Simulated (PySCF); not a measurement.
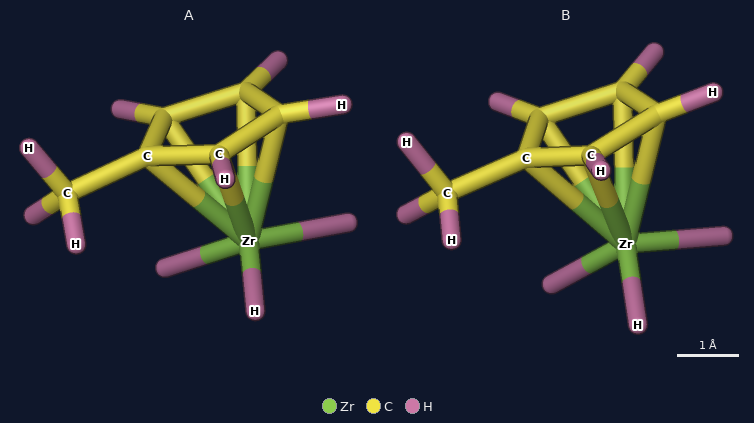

Two geometries of C₆H₁₀Zr, drawn at one scale. One is the start of a relaxation, the other its converged end. A stick model, seen at a tilt.

Level of theory: PBE0-D3(BJ)/def2-SVP geometry optimisation, gas phase (PySCF). 

> Which of the two is the end point?

Structure A is the relaxed one. The start comes from GFN2-xTB. Its atoms were then displaced at random by about 0.03 Å. The atom that moves furthest after the best rigid fit is an H atom (0.32 Å). Largest moves by element: H 0.32 Å, Zr 0.14 Å, C 0.10 Å. Near-neighbour distances that change, for instance: C–C 1.299 → 1.421 Å, C–Zr 2.569 → 2.460 Å, H–Zr 1.972 → 1.866 Å, C–H 1.188 → 1.102 Å. Bond angles that change, for instance: Zr–C–H 130.3° → 117.5°, C–C–H 116.6° → 126.2°, Zr–C–H 127.1° → 119.6°. The energy falls by 31.4 kcal/mol in 10 geometry steps. Cost: 2.8 min on 1 thread of Arm Neoverse V1 (shared host).
